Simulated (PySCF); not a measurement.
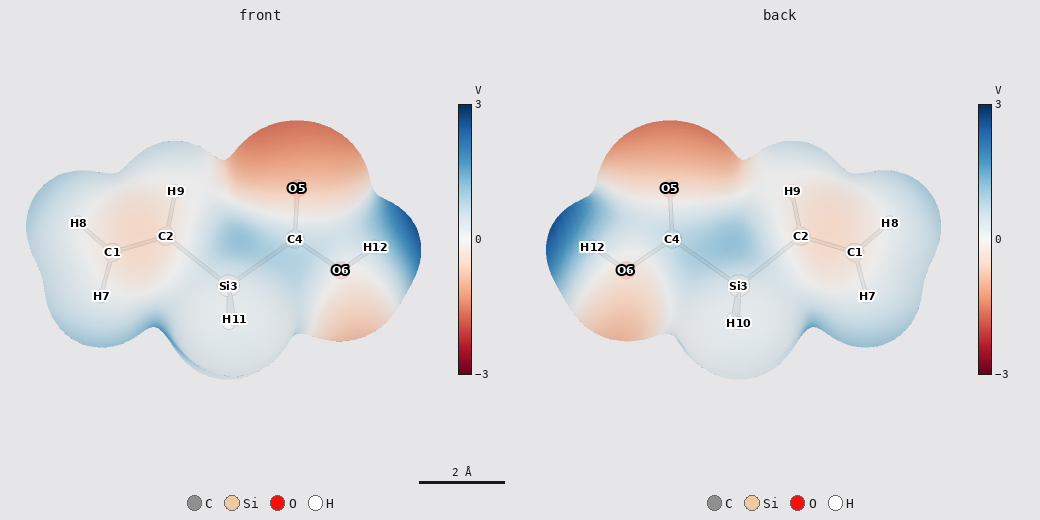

Figure 1: C$_{3}$H$_{6}$O$_{2}$Si (SMILES C=C[SiH2]C(=O)O). The molecular electrostatic potential painted on the density surface at 0.002 e/bohr³, seen from the front and from behind; the colour scale runs from red (negative) to blue (positive).

Geometry: GFN2-xTB.

Level of theory: PBE0/pcSseg-1, SCF density, gas phase, non-relativistic (PySCF 2.14.0).

Input

```
{"job": {"kind": "nmr", "xc": "PBE0", "basis": "pcSseg-1"}, "charge": 0, "multiplicity": 1}
C      2.422660    -0.132306    -0.713159
C      1.183053    -0.489752    -0.410253
Si    -0.125353     0.663610     0.292058
C     -1.757296    -0.343706     0.367310
O     -1.889599    -1.528859     0.189064
O     -2.797931     0.444204     0.669566
H      2.770242     0.878596    -0.573336
H      3.146643    -0.825767    -1.113247
H      0.889457    -1.520785    -0.574198
H     -0.386048     1.836150    -0.546808
H      0.168686     1.088082     1.665383
H     -3.623317    -0.070152     0.721592
```

Run with:

```sh
OMP_NUM_THREADS=1 python probes_run.py task.json out
```

### Describe the electrostatic potential map.

The most negative region (about −1.6 V) lies over O5, the most positive (about +2.5 V) over H12. O5 is a likely acceptor of a hydrogen bond.

### What dipole moment does the calculation give?

Its dipole moment is 1.29 D.

The PBE0/pcSseg-1 NMR shielding run behind this (12 atoms in its input) took 15 s (wall time) on one thread of Intel Xeon 6975P-C, with a peak memory of 0.67 GiB. The host was shared, so the time is rough.
